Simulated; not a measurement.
Al₂FH₅OSi

```xyz
10

Al    0.3829    1.4200   -0.5680
Al   -0.8132   -1.7144   -1.0595
F     0.8363    2.2477   -1.9423
O    -0.2225   -0.1456   -0.7557
Si    0.6268    2.5155    1.5860
H    -0.1541    3.7921    1.6215
H     2.0625    2.8502    1.8471
H     0.1409    1.6354    2.6941
H    -2.3680   -1.8922   -1.3040
H     0.2215   -2.9139   -1.0616
```

Geometry: PBE0-D3(BJ)/def2-SVP.

These are results of isolated molecule in a Gaussian basis; Kohn-Sham density functional theory, functional PBE0, not measurements.

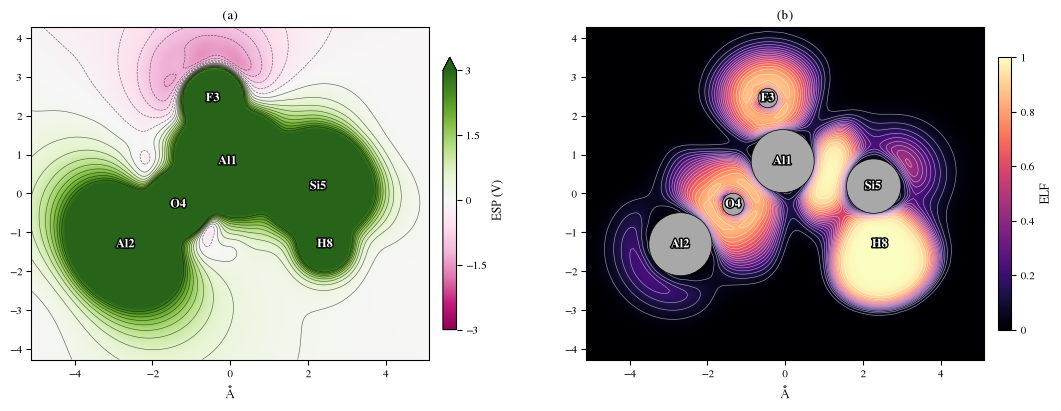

Figure 1. (a) molecular electrostatic potential; (b) electron localisation function on the plane of atoms Al1, Si5 and H8. Grey discs cover the atomic cores in the ELF map.

Question: Describe what can be read from this map.

Answer: Atoms in the plane: Al, F, O, Si and H. Al–F (1.67 Å): the ELF peaks at about 0.85 in the valence shell of F, 0.5 Å from its nucleus, and is about 0.40 at the midpoint. Al–O (1.69 Å): the ELF peaks at about 0.85 in the valence shell of O, 0.6 Å from its nucleus, and is about 0.35 at the midpoint. Al–Si (2.43 Å): the ELF peaks at about 1 between the atoms; a shared electron pair. Si–H (1.50 Å): the ELF climbs to about 1 towards the hydrogen, as it does in any bond to H. The ELF also peaks beside O4 and F3, away from the bonds: lone-pair regions. In this plane, outside the dense part of the molecule, the potential is most negative (−1.6 V) near F3.

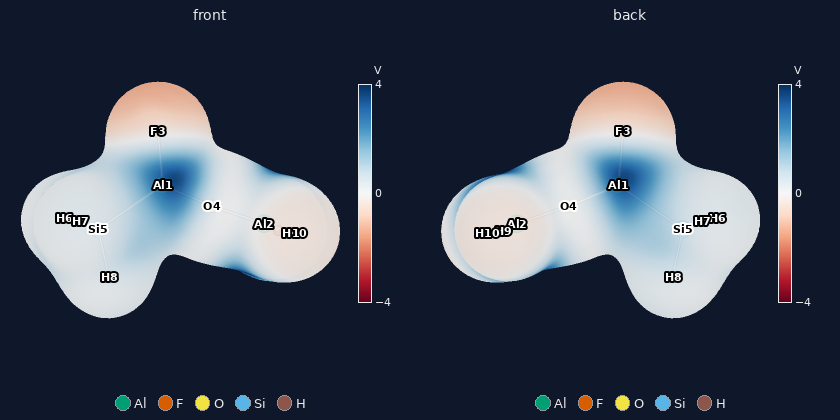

Figure 2. The molecular electrostatic potential painted on the density surface at 0.002 e/bohr³, seen from the front and from behind; red is negative and blue positive.

Question: Where is the surface potential most negative and most positive?

Answer: The most negative region (about −1.3 V) lies over F3, the most positive (about +3.8 V) over Al2.

Question: What dipole moment does the calculation give?

Answer: Its dipole moment is 1.48 D.

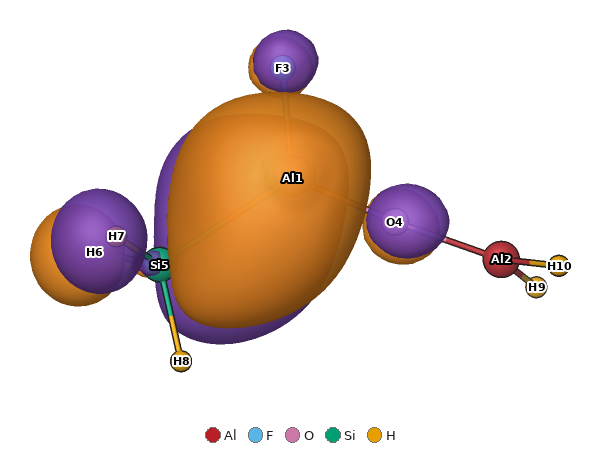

Figure 3. One frontier orbital at ±0.08 Å⁻³ᐟ² (orange and purple are the two phases), seen across its widest extent.

Question: Which orbital is it: HOMO or LUMO?

Answer: The LUMO, at −1.21 eV. By Hirshfeld shares it lies mainly on Al1 (about 55 %) and Si5 (about 25 %).

Timing: the run behind this (10 atoms in its input) took 9.3 s on 2 threads of Intel Xeon Platinum 8488C (Sapphire Rapids). The command was `dft run input.yaml --threads 2 --pin off --max-ram 4350MiB --events-out events.jsonl --progress --plain --runs-dir runs`. The host was shared, and the program was a development build.
